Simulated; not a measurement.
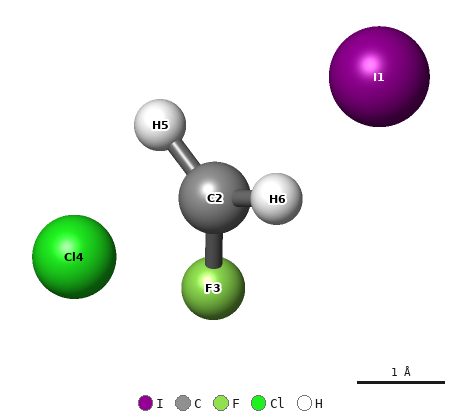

This is the input geometry for a saddle-point search of CH$_{2}$ClFI (charge −1) (coarse preliminary run). The picture is a ball-and-stick view, seen from a free direction.

The reaction that was planned forms C2–Cl4 and breaks I1–C2 (atoms numbered from 1 in input order).

All numbers below come from an electronic-structure code, RKS PBE0-D4/def2-SVPD.

Input
```yaml
crystal:
  periodic: [false, false, false]
  atoms:
    - {symbol: I, position_ang: [-0.612613, -2.450076, 0.565062]}
    - {symbol: C, position_ang: [0.006133, 0.072491, -0.071355]}
    - {symbol: F, position_ang: [-0.286353, 0.007329, -1.348430]}
    - {symbol: Cl, position_ang: [0.684230, 2.267554, 0.018408]}
    - {symbol: H, position_ang: [1.003487, -0.218207, 0.226118]}
    - {symbol: H, position_ang: [-0.794884, 0.320908, 0.610197]}
basis:
  gaussian: {orbitals: def2-SVPD}
total_charge: -1
hamiltonian: {xc: pbe0, dispersion: d4}
saddle:
  f_tol: 0.04
  max_steps: 70
  order_check: false
  mode_guess:
    - [-0.2314, -0.9433, 0.2380]
    - [0.5263, 1.8980, -0.1989]
    - [0.0000, 0.0000, 0.0000]
    - [-0.2949, -0.9547, -0.0390]
    - [0.0000, 0.0000, 0.0000]
    - [0.0000, 0.0000, 0.0000]
```

What does the optimiser find from here?

The search converged after 7 steps with a largest force component of 0.0017 eV/Å and a curvature of −6.15 eV/Å² along the mode that it followed. The largest move after the best rigid fit is that of Cl4, 0.091 Å. Largest moves by element: Cl 0.091 Å, C 0.083 Å, H 0.042 Å, I 0.042 Å, F 0.033 Å. Among the contacts that change: C2–Cl4 2.299 → 2.465 Å, I1–C2 2.674 → 2.637 Å. The run took of the order of 3 core-minutes on a shared host.

The structure at the end:

```xyz
6

I    -0.6218   -2.4882    0.5790
C    -0.0186   -0.0064   -0.0782
F    -0.2969   -0.0232   -1.3562
Cl    0.7147    2.3424    0.0597
H     1.0106   -0.1819    0.2055
H    -0.7880    0.3571    0.5901
```

The end point in the same view:

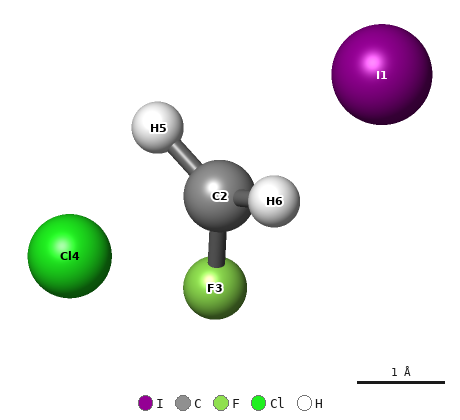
